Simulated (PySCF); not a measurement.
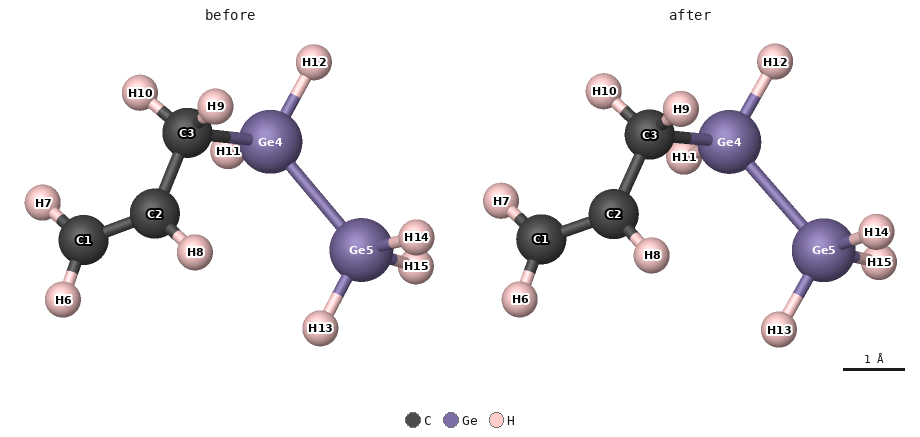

The structure of C3H10Ge2 before (left) and after (right) a relaxation, at one scale.

A ball-and-stick model, seen at a tilt.

The start comes from GFN2-xTB.

These are results of PBE0-D3(BJ)/def2-SVP geometry optimisation, gas phase (PySCF), not measurements. 

Describe what moved and what it gained.

Answer. The largest moves after the best rigid fit, 0.12 Å, are those of H11 and H14. Largest moves by element: H 0.12 Å, C 0.05 Å, Ge 0.04 Å. Among the contacts that change: Ge4–Ge5 2.382 → 2.424 Å, Ge5–H13 1.499 → 1.540 Å, Ge4–H11 1.510 → 1.543 Å, C3–Ge4 1.996 → 1.979 Å. Bond angles that change, for instance: H11–Ge4–H12 103.9° → 108.5°, Ge4–Ge5–H14 113.6° → 110.3°, H13–Ge5–H14 104.9° → 108.1°. The energy falls by 3.54 kcal/mol in 5 geometry steps. Largest force component: 0.8 eV/Å at the start, 0.0097 eV/Å at the end.

Time and hardware: the PBE0-D3(BJ)/def2-SVP geometry optimisation behind this (15 atoms in its input) took 77 s (wall time) on one thread (processor not recorded).
